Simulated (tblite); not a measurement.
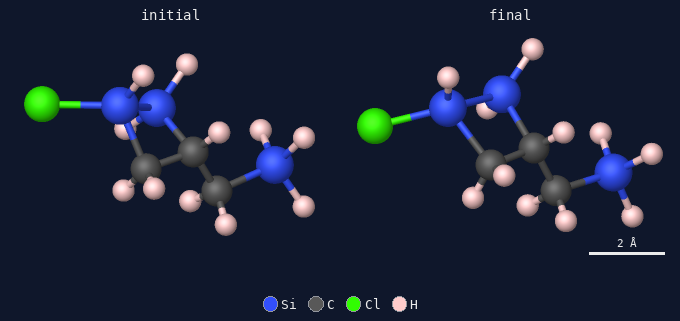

The structure of C₃H₁₁ClSi₃ before (left) and after (right) a relaxation, at one scale.

The picture is a ball-and-stick view, seen at a tilt.

All numbers below come from GFN2-xTB geometry optimisation, gas phase (tblite 0.8.0). 

> What changed between the two?

The largest move after the best rigid fit is that of an H atom, 0.94 Å. By element the largest moves are H 0.94 Å, Cl 0.69 Å, Si 0.40 Å, C 0.30 Å. Near-neighbour distances that change, for instance: C–Si 2.382 → 2.695 Å, Si–Si 2.214 → 2.327 Å, C–Si 1.857 → 1.936 Å, Cl–Si 2.095 → 2.036 Å. Bond angles that change, for instance: Cl–Si–H 116.9° → 104.4°, C–C–Si 89.8° → 100.6°, H–Si–H 117.0° → 107.3°. Among other motions, torsion angles change about C–Si by about 25°, C–Si by about 20°, C–C by about 20°. The energy falls by 27.1 kcal/mol in 112 geometry steps.

Cost: the GFN2-xTB geometry optimisation behind this (18 atoms in its input) took 1.2 s on one thread of Arm Neoverse V1, with a peak memory of 0.18 GiB. The host was shared with other jobs, which can slow a run.
